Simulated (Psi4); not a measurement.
**CIF2 (SMILES F[C](F)I): UPBE0/def2-TZVPP (core potential, sweep point 4)**

Aim: the vertical ionisation energy of CIF2 at UPBE0/def2-TZVPP (core potential, sweep point 4), from 2 runs. 

Program for the calculation: Psi4 1.11.

## 1. Starting point

CIF2 has 4 atoms, charge 0, and is taken as a doublet. SMILES: `F[C](F)I`. Geometry: relaxed at PBE0-D4/def2-TZVP.

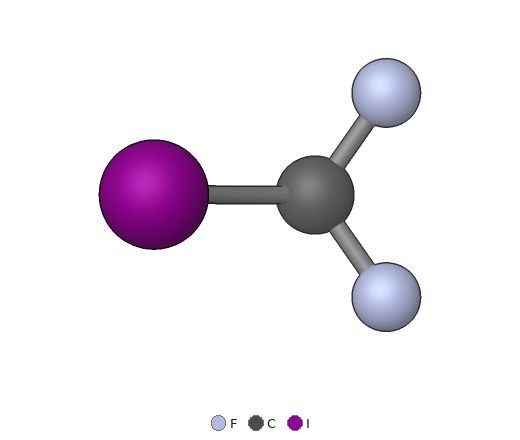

Viewed from a chosen angle; fluorine light blue, carbon dark grey, iodine purple.

## 2. The energy at UPBE0/def2-TZVPP (core potential, sweep point 4)

Input file input.inp:

```
memory 1.6 GB

molecule {
  0 2
  F      1.211500     0.084400     0.645900
  C     -0.052600    -0.099200     0.339800
  F     -0.252800    -1.355400     0.012400
  I     -0.850600     1.309900    -1.018500
  units angstrom
  symmetry c1
}

set {
  basis def2-TZVPP
  reference uks
  puream true
  scf_type pk
  dft_radial_points 99
  dft_spherical_points 590
  maxiter 150
}

result, w = energy("pbe0", return_wfn=True)
```

Started as:

```bash
$ psi4 -i input.inp -o input.out -n 1
```

input.out:

```text
[...]
    !!!  WARNING: ECP capability is in beta. Please check occupations closely.  !!!
[...]
  Running in c1 symmetry.
[...]
  Nuclear repulsion =  182.572059995854886
[...]
  Multiplicity = 2
[...]
  Nalpha       = 25
  Nbeta        = 24
[...]
    Number of basis functions: 143
[...]
   @UKS iter   1:  -535.05422507067192   -2.25007e+00   5.67557e-03 ADIIS/DIIS
[...]
   @UKS iter  11:  -535.31354384338340   -5.57839e-08   6.45871e-07 DIIS
[...]
   @S^2 Observed:                7.553235733E-01
[...]
    Orbital Energies [Eh]
    ---------------------
    Alpha Occupied:
       1A    -24.837120     2A    -24.837115     3A    -10.445467
       4A     -6.925922     5A     -4.941368     6A     -4.929187
       7A     -4.928417     8A     -1.968414     9A     -1.964456
      10A     -1.963871    11A     -1.953299    12A     -1.953286
      13A     -1.356705    14A     -1.293273    15A     -0.784049
      16A     -0.705401    17A     -0.623974    18A     -0.582657
      19A     -0.570003    20A     -0.501311    21A     -0.473904
      22A     -0.429606    23A     -0.318181    24A     -0.303364
      25A     -0.255398
    Alpha Virtual:
[...]
  @UKS Final Energy:  -535.31354384338340
   => Energetics <=
    Nuclear Repulsion Energy =            182.5720599958548860
    One-Electron Energy =               -1210.6082662671715298
    Two-Electron Energy =                 529.4418527241236916
    DFT Exchange-Correlation Energy =     -36.7191902961905257
    Empirical Dispersion Energy =           0.0000000000000000
    VV10 Nonlocal Energy =                  0.0000000000000000
    Total Energy =                       -535.3135438433833997
[...]
 Multipole Moments:
 ------------------------------------------------------------------------------------
     Multipole            Electronic (a.u.)      Nuclear  (a.u.)        Total (a.u.)
 ------------------------------------------------------------------------------------
 L = 1.  Multiply by 2.5417464519 to convert [e a0] to [Debye]
 Dipole X            :        -22.9283038           22.8226625           -0.1056413
 Dipole Y            :         34.7558283          -34.6070108            0.1488175
 Dipole Z            :        -26.0003510           25.9061993           -0.0941517
 Magnitude           :                                                    0.2053564
[...]
```

It took 19 s on 1 thread of AMD EPYC 9R45 (Zen 5), shared host; peak memory 1.1 GiB.

## 3. The singlet cation

Input file job.dat:

```
memory 1.6 GB

molecule molecule1 {
  1 1
  F      1.211500     0.084400     0.645900
  C     -0.052600    -0.099200     0.339800
  F     -0.252800    -1.355400     0.012400
  I     -0.850600     1.309900    -1.018500
  symmetry c1
}

set {
  basis                def2-TZVPP
  puream               true
  scf_type             pk
  dft_radial_points    99
  dft_spherical_points 590
}

energy_value, wavefunction = energy("pbe0", return_wfn=True)
print_variables()
```

Started as:

```bash
$ psi4 -i job.dat -o job.out -n 1
```

job.out:

```text
[...]
    !!!  WARNING: ECP capability is in beta. Please check occupations closely.  !!!
[...]
  Running in c1 symmetry.
[...]
  Nuclear repulsion =  182.572059995854886
[...]
  Multiplicity = 1
[...]
  Nalpha       = 24
  Nbeta        = 24
[...]
    Number of basis functions: 143
[...]
   @RKS iter   1:  -534.71294707318282   -1.90880e+00   5.62857e-03 DIIS/ADIIS
[...]
   @RKS iter  10:  -534.97312506234982   -3.43435e-08   8.59447e-07 DIIS
[...]
    Orbital Energies [Eh]
    ---------------------
    Doubly Occupied:
       1A    -25.108928     2A    -25.108920     3A    -10.765457
       4A     -7.195148     5A     -5.214033     6A     -5.198135
       7A     -5.193915     8A     -2.240043     9A     -2.236181
      10A     -2.232441    11A     -2.218816    12A     -2.218607
      13A     -1.616662    14A     -1.551451    15A     -1.038523
      16A     -0.956805    17A     -0.879283    18A     -0.825979
      19A     -0.823788    20A     -0.745253    21A     -0.725405
      22A     -0.680141    23A     -0.553570    24A     -0.541478
[...]
  @RKS Final Energy:  -534.97312506234982
   => Energetics <=
    Nuclear Repulsion Energy =            182.5720599958548860
    One-Electron Energy =               -1197.6597611962174597
    Two-Electron Energy =                 516.5320217599714852
    DFT Exchange-Correlation Energy =     -36.4174456219587697
    Empirical Dispersion Energy =           0.0000000000000000
    VV10 Nonlocal Energy =                  0.0000000000000000
    Total Energy =                       -534.9731250623498227
[...]
 Multipole Moments:
 ------------------------------------------------------------------------------------
     Multipole            Electronic (a.u.)      Nuclear  (a.u.)        Total (a.u.)
 ------------------------------------------------------------------------------------
 L = 1.  Multiply by 2.5417464519 to convert [e a0] to [Debye]
 Dipole X            :        -22.7236293           22.8226625            0.0990332
 Dipole Y            :         34.3455173          -34.6070108           -0.2614936
 Dipole Z            :        -25.5407998           25.9061993            0.3653995
 Magnitude           :                                                    0.4601122
[...]
```

Run time: 12 s. Hardware: 1 thread of AMD EPYC 9R45 (Zen 5), shared host; peak memory 1.1 GiB.

## 4. What came out

At UPBE0/def2-TZVPP (core potential, sweep point 4):

| quantity | value |
| --- | --- |
| doublet CIF2: total energy | -535.31354 Eh |
| doublet CIF2: dipole moment | 0.52 D |
| doublet CIF2: HOMO energy (highest over α and β) | -6.95 eV |
| doublet CIF2: LUMO energy (lowest over α and β) | -2.63 eV |
| doublet CIF2: ⟨S²⟩ | 0.755 |
| singlet cation: total energy | -534.97313 Eh |
| singlet cation: HOMO energy | -14.73 eV |
| singlet cation: LUMO energy | -11.41 eV |
| singlet cation: HOMO–LUMO gap | 3.32 eV |
| vertical ionisation energy (to the singlet cation) | 9.263 eV |

**Reading.** Removing an electron at fixed nuclei costs 9.26 eV (894 kJ/mol). Only the singlet of the ionised species was computed; a triplet could lie lower.
